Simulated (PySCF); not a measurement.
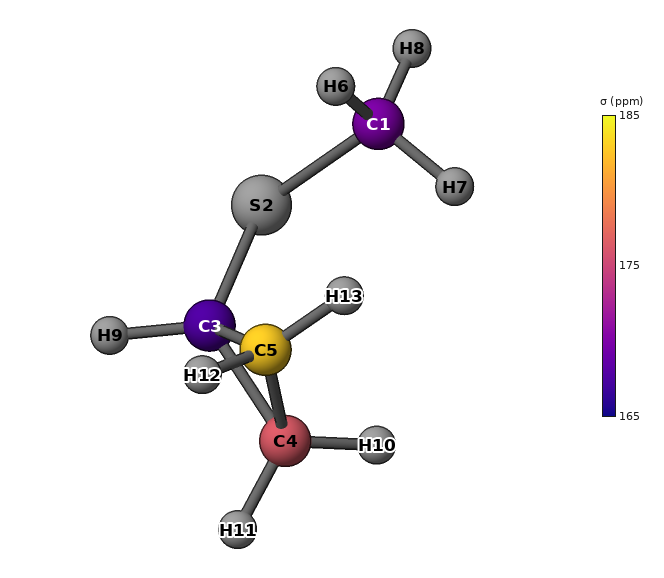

Atoms are coloured by their isotropic NMR shieldings (C only, the others grey). Geometry: an image of a reaction path computed with GFN2-xTB, not a minimum. Properties computed with GIAO PBE0/pcSseg-1 NMR shielding, non-relativistic, gas phase (PySCF 2.14.0).

> Which C atom is the most shielded (lowest chemical shift)?

C5 (183.0 ppm).

> Which C atom is the least shielded (highest chemical shift)?

C3 (167.8 ppm).

> How wide is the range of C shifts?

15.2 ppm.

List the isotropic NMR shieldings of the C atoms.

```csv
atom,σ (ppm)
C1,170.1
C3,167.8
C4,176.5
C5,183.0
```

Time and hardware: the PBE0/pcSseg-1 NMR shielding run behind this needed 8.8 s of wall time on one thread of Intel Xeon Platinum 8375C. Shared host.
